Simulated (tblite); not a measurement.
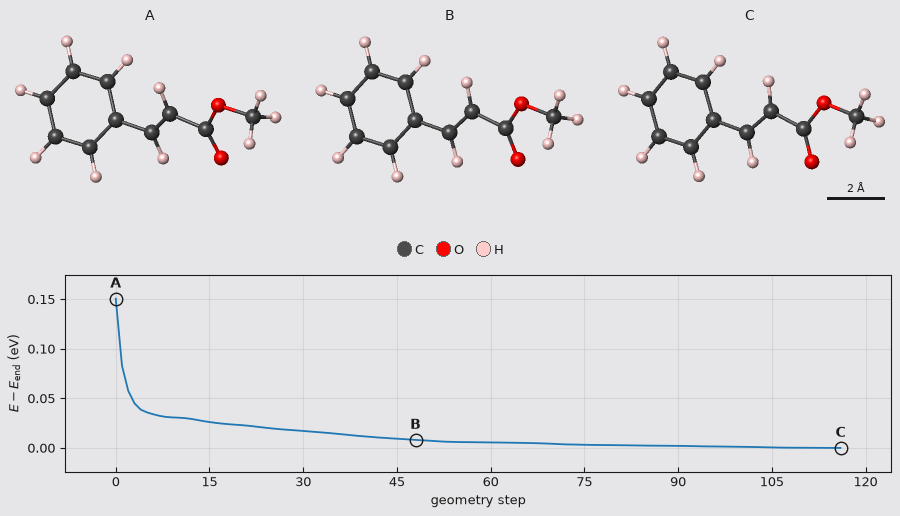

Frames of a relaxation of C10H10O2, marked on the history of the run. A ball-and-stick model, seen at a tilt.

The calculation used tblite, GFN2-xTB geometry optimisation, gas phase. 

What happens along the run?

Over 116 geometry steps the energy falls by 0.151 eV. The atom that moves furthest after the best rigid fit is an H atom (0.70 Å). By element the largest moves are H 0.70 Å, O 0.56 Å, C 0.29 Å. Among the contacts that change: C–O 1.439 → 1.418 Å, C–C 1.488 → 1.468 Å, C–C 1.398 → 1.381 Å, C–H 1.097 → 1.080 Å. Among the angles between lasting bonds that change: O–C–O 127.3° → 123.3°, C–C–C 123.8° → 127.6°, H–C–H 112.2° → 108.8°. Among other motions, torsion angles change about C–C by about 35°. The run took 0.99 s on 2 threads of Intel(R) Xeon(R) Platinum 8488C (shared host). From step 0 to 48: an H atom moves most (0.46 Å), energy −0.143 eV. From step 48 to 116: an O atom moves most (0.36 Å), energy −0.008 eV.

```csv
step,"E − E(0), eV"
0,0.0000
1,-0.0678
2,-0.0930
3,-0.1057
4,-0.1120
5,-0.1148
6,-0.1167
7,-0.1182
8,-0.1193
9,-0.1198
10,-0.1201
16,-0.1253
21,-0.1281
27,-0.1321
32,-0.1345
38,-0.1380
43,-0.1405
49,-0.1429
55,-0.1447
60,-0.1451
66,-0.1457
71,-0.1468
77,-0.1476
83,-0.1481
88,-0.1484
94,-0.1490
99,-0.1494
105,-0.1501
110,-0.1504
116,-0.1506
```
